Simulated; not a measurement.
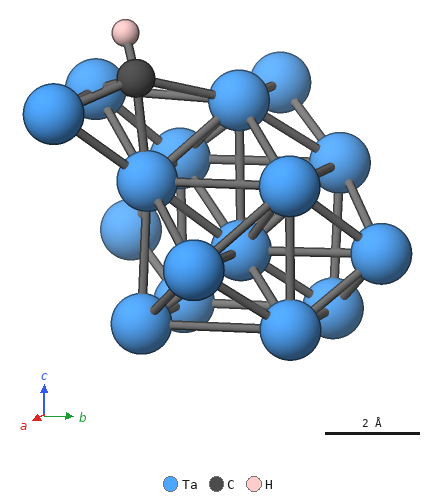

Starting frame of a dynamics run of CH on Ta(100) (18 atoms in the cell). It starts from the last geometry of an earlier run, with fresh velocities. The picture is a ball-and-stick view of the simulation cell, with the vacuum cut short, seen slightly off an axis. Bonds to atoms that aren't drawn are left out.

Theory: DFT PBEsol, scalar-relativistic, plane waves, PAW.

Input file:
```yaml
accuracy: low
crystal:
  lattice:
    - [6.62, 0.0, 0.0]
    - [0.0, 6.62, 0.0]
    - [0.0, 0.0, 17.965]
  atoms:
    - { symbol: Ta, position: [0.25, 0.25, 0.0556638] }
    - { symbol: Ta, position: [0.75, 0.25, 0.0556638] }
    - { symbol: Ta, position: [0.25, 0.75, 0.0556638] }
    - { symbol: Ta, position: [0.75, 0.75, 0.0556638] }
    - { symbol: Ta, position: [-0.00209943, 0.00029672, 0.12628885] }
    - { symbol: Ta, position: [0.52539893, -0.00887743, 0.13908253] }
    - { symbol: Ta, position: [-0.00496219, 0.49532455, 0.13629421] }
    - { symbol: Ta, position: [0.49649887, 0.51177507, 0.13463399] }
    - { symbol: Ta, position: [0.26531478, 0.24077878, 0.22924596] }
    - { symbol: Ta, position: [0.73855517, 0.26609684, 0.22700845] }
    - { symbol: Ta, position: [0.21976168, 0.76491735, 0.22936802] }
    - { symbol: Ta, position: [0.75473995, 0.74880986, 0.22849387] }
    - { symbol: Ta, position: [-0.01051446, 0.02326034, 0.31677836] }
    - { symbol: Ta, position: [0.48907783, 0.02207787, 0.32091498] }
    - { symbol: Ta, position: [-0.00328782, 0.50129681, 0.3105117] }
    - { symbol: Ta, position: [0.48523973, 0.50169868, 0.31430422] }
    - { symbol: C, position: [0.76689259, 0.23588477, 0.3515235] }
    - { symbol: H, position: [0.68957004, 0.1788204, 0.40124491] }
basis:
  ecutwfc: 420.0
kpoints:
  mp_grid: { grid: [3, 3, 1] }
hamiltonian:
  xc: pbesol
scf:
  occupations: { method: fermi_dirac, width: 0.05 }
  lower_state_search: "off"
md:
  timestep: 0.5
  n_steps: 210
  ensemble: nvt_langevin
  temperature: 1350.0
  initial_velocities: maxwell_boltzmann
  seed: 199110
  friction: 0.01
  constraints: [{ sites: [0, 1, 2, 3] }]
```

Command:
```bash
dft run input.yaml --threads 4 --pin off --max-ram 10240MiB --backend cpu --events-out ev --progress --plain --runs-dir out
```

What does the trajectory do?

Over the second half the temperature averages 1301 K (spread ±136 K). The potential energy still changes at the end, so equilibrium isn't shown. The potential energy in the second half lies on average 34.6 meV per atom above the first frame. Root-mean-square distances from the starting positions over the second half, with the common drift of all atoms taken out: H 2.11 Å, C 0.38 Å, Ta 0.24 Å. The run lasts only 105 fs, too short to tell vibration from diffusion. Bond changes: one C–H bond breaks at about 74 fs.

Along the run (each row but the first and the last is the mean over the interval that it begins):

| time (fs) | potential energy (meV/atom) | T (K) |
| --- | --- | --- |
| 0.0 | 0.0 | 1350 |
| 17.5 | 22.0 | 1255 |
| 35.0 | 42.8 | 1350 |
| 52.5 | 60.0 | 1307 |
| 70.0 | 43.7 | 1297 |
| 87.5 | 1.1 | 1304 |
| 105.0 | -0.5 | 1115 |

The paths of the atoms:

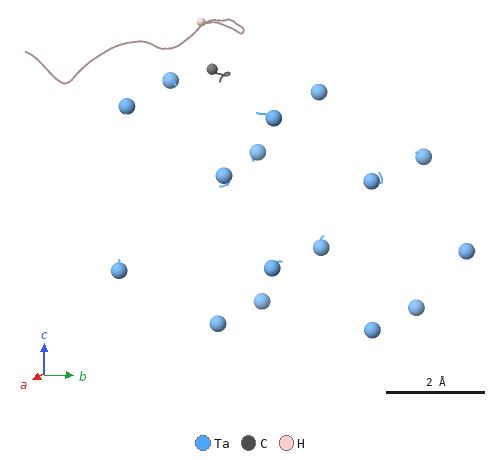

Limits of the set-up: the program's low-accuracy preset was used; the periodic images lie only 6.6 Å apart, so the values are limited by the cell's size.

The PBEsol dynamics run behind this (18 atoms in its input) took 27 min on 4 threads of AMD EPYC 7B13 (Zen 3), with a peak memory of 2.4 GiB. The host was shared, so the time is rough. The program was a development build.
